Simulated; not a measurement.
System: ThS, space group Fm-3m (No. 225).

The given structure:
```
Th S
1.0
     0.00000    2.86133    2.86133
     2.86133    0.00000    2.86133
     2.86133    2.86133    0.00000
Th S
1 1
Direct
  0.50000 0.50000 0.50000
  0.00000 0.00000 0.00000
```

Calculation: periodic Kohn-Sham DFT of a crystal at fixed atoms, scaled to the stated factor times the given cell; pressure positive in compression, energy less spherical unpolarised free atoms. Level: LDA, no spin-orbit coupling.

- method: all-electron LAPW
- relativity: scalar
- k mesh: 10×10×10
- occupations: Fermi–Dirac
- smearing width: 0.05 eV
- basis error target: 0.25 (meV/atom)
- nucleus: Gaussian

V(given) is 23.43 Å³/atom.

Describe the result: the energy less free atoms and pressure against V/V(given). The V/V(given) takes the values 0.941, 0.970, 1.000, 1.030, 1.060.

The energy less free atoms rises from −8.3809 eV/atom at V/V(given) 0.941 to −8.2803 eV/atom at 1.060. The pressure falls from 1.6 GPa at V/V(given) 0.941 to −11.6 GPa at 1.060, and changes sign near 0.952. The volume at zero pressure from a fit of the pressures is 22.3 Å³/atom. The bulk modulus from that fit is 135 GPa.

| V/V(given) | energy less free atoms (eV/atom) | pressure (GPa) |
| --- | --- | --- |
| 0.941 | −8.3809 | 1.6 |
| 0.970 | −8.3784 | −2.6 |
| 1.000 | −8.3592 | −6.1 |
| 1.030 | −8.3257 | −9.1 |
| 1.060 | −8.2803 | −11.6 |

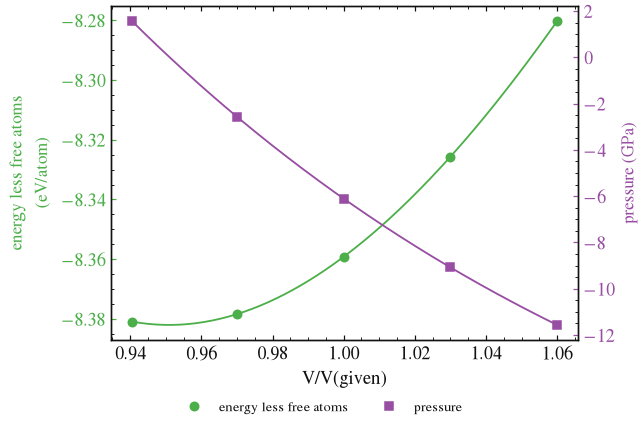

Note: no spin-orbit coupling on heavy atoms.

Timing: 5 timed runs behind this (inputs of 2 atoms) took 19 to 31 s of wall time each (median 22 s), on one thread (processor not recorded). The program was a development build.
